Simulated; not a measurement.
**Two runs on Cd**

System: Cd (Im-3m, 1 atom in the cell).
Method of run A: DFT PBE, scalar-relativistic, plane waves, PAW, no spin polarisation.

The structure was built on a prototype by a generator; it need not be a known phase. Text and figures count atoms from 1; the logs count them from 0 in places.

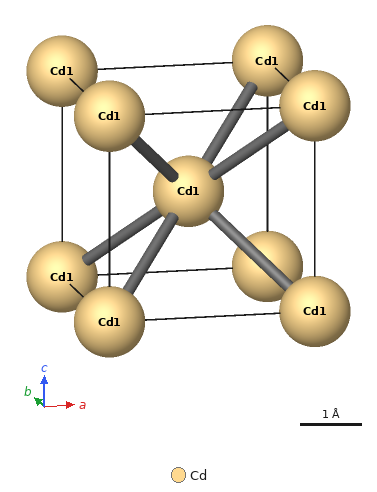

Fig. 1: The input geometry (ball-and-stick view of the cell 2 times as large as that of the calculation, set on its symmetry axes, seen slightly off an axis; atoms are numbered from 1 in the order of the input). Near neighbours in the crystal (not all of them lie inside the picture): Cd has 8 Cd at 3.04 Å.

Input file, run A:
```yaml
crystal:
  lattice:
    - [-1.7547300608, 1.7547300608, 1.7547300608]
    - [1.7547300608, -1.7547300608, 1.7547300608]
    - [1.7547300608, 1.7547300608, -1.7547300608]
  atoms:
    - { symbol: Cd, position: [0.0, 0.0, 0.0] }
basis:
  ecutwfc: 600
  ecutrho_ratio: 5
kpoints:
  mp_grid: { grid: [8, 8, 8] }
hamiltonian:
  xc: pbe
scf:
  occupations: { method: gaussian, width: 0.05 }
output:
  forces: true
  stress: true
  eigenvalues: true
```

Hardware: 4 threads of an x86-64 CPU, shared host.

Output, shortened to warnings, some set-up lines, iterations and results (run A):
```
Basis set: ecut = 600 eV, 683 PW (Γ), exchange–correlation on 60×60×60 points (8 copies of the dense FFT grid, shifted against one another)
Symmetry: 48 space group operations
k-points: 29 of 512
Initial density: superposition of atomic densities (neutral atoms: chi_scale 0, normalization atom), corrected by the library's trained network
[...]
SCF iter   1: F=—  HF=-8254.362050 eV  |F-HF|=—  |Δ(HF+E_count)|=         —  Δρ=9.57e-4  dr2=4.79e-5  ethr=1.77e-3  ⟨swp⟩=5.3  Hψ=2124  notcnv=0
SCF iter   2: F=—  HF=-8254.362236 eV  |F-HF|=—  |Δ(HF+E_count)|=   1.87e-4  Δρ=5.02e-4  dr2=1.55e-5  ethr=2.40e-7  ⟨swp⟩=2.4  Hψ=920  notcnv=0
SCF iter   3: F=—  HF=-8254.362257 eV  |F-HF|=—  |Δ(HF+E_count)|=   2.13e-5  Δρ=2.08e-4  dr2=7.15e-6  ethr=7.73e-8  ⟨swp⟩=2.0  Hψ=575  notcnv=0
SCF iter   4: F=-8254.362255 eV  HF=-8254.362255 eV  |F-HF|=1.57e-8  |Δ(HF+E_count)|=   2.60e-6  Δρ=1.31e-5  dr2=4.17e-8  ethr=3.57e-8  ⟨swp⟩=2.1  Hψ=566  notcnv=0
SCF iter   5: F=-8254.362255 eV  HF=-8254.362255 eV  |F-HF|=6.40e-9  |Δ(HF+E_count)|=   3.73e-9  Δρ=5.62e-6  dr2=7.62e-9  ethr=2.09e-10  ⟨swp⟩=2.0  Hψ=579  notcnv=0
SCF iter   6: F=-8254.362255 eV  HF=-8254.362255 eV  |F-HF|=4.57e-10  |Δ(HF+E_count)|=   2.56e-9  Δρ=1.52e-6  dr2=5.44e-10  ethr=3.81e-11  ⟨swp⟩=2.1  Hψ=1273  notcnv=0
SCF 1 converged in 6 iterations: F = -8254.362255 eV  dr2 = 5.44e-10
SCF converged after 6 iterations
Free energy (F): -8254.362255 eV
Harris-Foulkes:  -8254.362255 eV  (|F-HF|=4.57e-10)
Internal energy: -8254.361304 eV  (E = F + TS)
E sigma→0 (E₀):  -8254.361779 eV
Entropy (-TS):   -0.000951 eV (-0.951 meV/atom)
Fermi energy:    14.585697 eV
--- Per-component energies (eV) ---
  E_band       = -394.158803
  E_kinetic    = 505.238095
  E_local      = -2920.983685  (includes V_loc(G=0)·N_el)
  E_nonlocal   = 31.995771
  E_hartree    = 1375.207943
  E_xc         = -177.295979
  E_vxc        = -222.402865  (∫ρ·V_xc dr)
  E_paw        = -4082.099916  (= ΣΔE_a)
  E_vpaw       = -538.420286  (= ΣTr[D̂ρ^β])
  E_aug_tail   = 0.000001  (compensation charges beyond the density's cutoff)
  E_ewald      = -2986.423534
  E_smearing   = -0.000951  (= −TS)
  E_closure    = 0.000000  (closes the sum)
  Σ components = -8254.362255   (vs F -8254.362255, Δ=0.00e0)
--- Forces (eV/Å), atoms counted from 1 ---
  atom   1  Cd    -0.00000000    -0.00000000     0.00000000
  max |Σ_I F_I| component: 5.24e-32 eV/Å
--- Stress (GPa, compression-positive) ---
        3.149751       0.000000       0.000000
        0.000000       3.149751      -0.000000
        0.000000      -0.000000       3.149751
  P = ⅓ Tr σ = 3.1498 GPa (31.498 kbar)
```

The input of run B differs as follows (lines with − go, lines with + come):
```diff
-    - [-1.7547300608, 1.7547300608, 1.7547300608]
-    - [1.7547300608, -1.7547300608, 1.7547300608]
-    - [1.7547300608, 1.7547300608, -1.7547300608]
+    - [-1.7964855578, 1.7964855578, 1.7964855578]
+    - [1.7964855578, -1.7964855578, 1.7964855578]
+    - [1.7964855578, 1.7964855578, -1.7964855578]
```

Predict how the results change.

With the same functional and potentials, run B lies 13.3 meV per atom lower. The pressure goes from 3.15 to 0.33 GPa. The volume per atom goes from 21.61 to 23.19 Å³. The cell is scaled evenly with the atoms at fixed fractional positions, so −ΔP/Δ ln V estimates the bulk modulus midway between the two volumes: about 40 GPa. The number of SCF iterations is the same. The plane waves at Γ go from 683 to 767.

Output, shortened to warnings, some set-up lines, iterations and results (run B):
```
Basis set: ecut = 600 eV, 767 PW (Γ), exchange–correlation on 60×60×60 points (8 copies of the dense FFT grid, shifted against one another)
Symmetry: 48 space group operations
k-points: 29 of 512
Initial density: superposition of atomic densities (neutral atoms: chi_scale 0, normalization atom), corrected by the library's trained network
[...]
SCF iter   1: F=—  HF=-8254.375376 eV  |F-HF|=—  |Δ(HF+E_count)|=         —  Δρ=8.34e-4  dr2=5.91e-5  ethr=1.77e-3  ⟨swp⟩=5.6  Hψ=2133  notcnv=0
SCF iter   2: F=—  HF=-8254.375553 eV  |F-HF|=—  |Δ(HF+E_count)|=   1.77e-4  Δρ=4.15e-4  dr2=1.10e-5  ethr=2.96e-7  ⟨swp⟩=2.7  Hψ=929  notcnv=0
SCF iter   3: F=—  HF=-8254.375570 eV  |F-HF|=—  |Δ(HF+E_count)|=   1.67e-5  Δρ=7.00e-5  dr2=6.79e-7  ethr=5.51e-8  ⟨swp⟩=2.8  Hψ=666  notcnv=0
SCF iter   4: F=-8254.375570 eV  HF=-8254.375569 eV  |F-HF|=6.04e-8  |Δ(HF+E_count)|=   6.42e-9  Δρ=1.97e-5  dr2=3.86e-8  ethr=3.39e-9  ⟨swp⟩=2.3  Hψ=609  notcnv=0
SCF iter   5: F=-8254.375570 eV  HF=-8254.375570 eV  |F-HF|=4.61e-9  |Δ(HF+E_count)|=   7.76e-8  Δρ=4.72e-6  dr2=5.23e-9  ethr=1.93e-10  ⟨swp⟩=2.0  Hψ=574  notcnv=0
SCF iter   6: F=-8254.375570 eV  HF=-8254.375570 eV  |F-HF|=3.57e-10  |Δ(HF+E_count)|=   1.43e-9  Δρ=1.30e-6  dr2=4.39e-10  ethr=2.61e-11  ⟨swp⟩=2.3  Hψ=1393  notcnv=0
SCF 1 converged in 6 iterations: F = -8254.375570 eV  dr2 = 4.39e-10
SCF converged after 6 iterations
Free energy (F): -8254.375570 eV
Harris-Foulkes:  -8254.375570 eV  (|F-HF|=3.57e-10)
Internal energy: -8254.373023 eV  (E = F + TS)
E sigma→0 (E₀):  -8254.374296 eV
Entropy (-TS):   -0.002547 eV (-2.547 meV/atom)
Fermi energy:    13.195410 eV
--- Per-component energies (eV) ---
  E_band       = -416.795821
  E_kinetic    = 504.881077
  E_local      = -3037.113981  (includes V_loc(G=0)·N_el)
  E_nonlocal   = 32.051089
  E_hartree    = 1422.077008
  E_xc         = -176.933581
  E_vxc        = -221.891126  (∫ρ·V_xc dr)
  E_paw        = -4082.324184  (= ΣΔE_a)
  E_vpaw       = -538.875365  (= ΣTr[D̂ρ^β])
  E_aug_tail   = 0.000001  (compensation charges beyond the density's cutoff)
  E_ewald      = -2917.010452
  E_smearing   = -0.002547  (= −TS)
  E_closure    = 0.000000  (closes the sum)
  Σ components = -8254.375570   (vs F -8254.375570, Δ=0.00e0)
--- Forces (eV/Å), atoms counted from 1 ---
  atom   1  Cd    -0.00000000    -0.00000000     0.00000000
  max |Σ_I F_I| component: 7.60e-32 eV/Å
--- Stress (GPa, compression-positive) ---
        0.331512       0.000000       0.000000
       -0.000000       0.331512       0.000000
       -0.000000      -0.000000       0.331512
  P = ⅓ Tr σ = 0.3315 GPa (3.315 kbar)
```

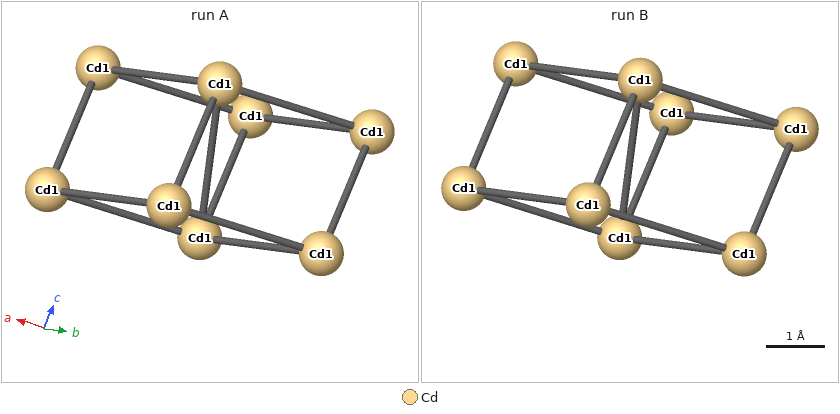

Fig. 2: The two input geometries at one scale (ball-and-stick view of the cell of the calculation, seen at an oblique angle). The atoms keep their places relative to the cell (all moves are under 0.005 Å). Cell: a = b = c 3.039 → 3.112 Å (+2.4 %). Volume +7.3 %. Among the contacts that change: Cd1–Cd1 3.039 → 3.112 Å.

The two runs side by side:

| quantity | run A | run B |
| --- | --- | --- |
| outcome | converged | converged |
| free energy per atom (eV) | −8254.3623 | −8254.3756 |
| energy per atom, smearing taken to zero (eV) | −8254.3618 | −8254.3743 |
| gap on the mesh (eV) | 0.00 | 0.00 |
| pressure (GPa) | 3.15 | 0.33 |
| volume per atom (Å³) | 21.61 | 23.19 |
| largest force (eV/Å) | 0.000 | 0.000 |
| SCF iterations | 6 | 6 |
| irreducible k-points | 29 | 29 |
| plane waves at Γ | 683 | 767 |

Run times: of two timed runs behind this (PBE single point), the shorter needed 0.29 s of wall time and the longer 0.3 s, on 4 threads (processor not recorded). The program was a development build.
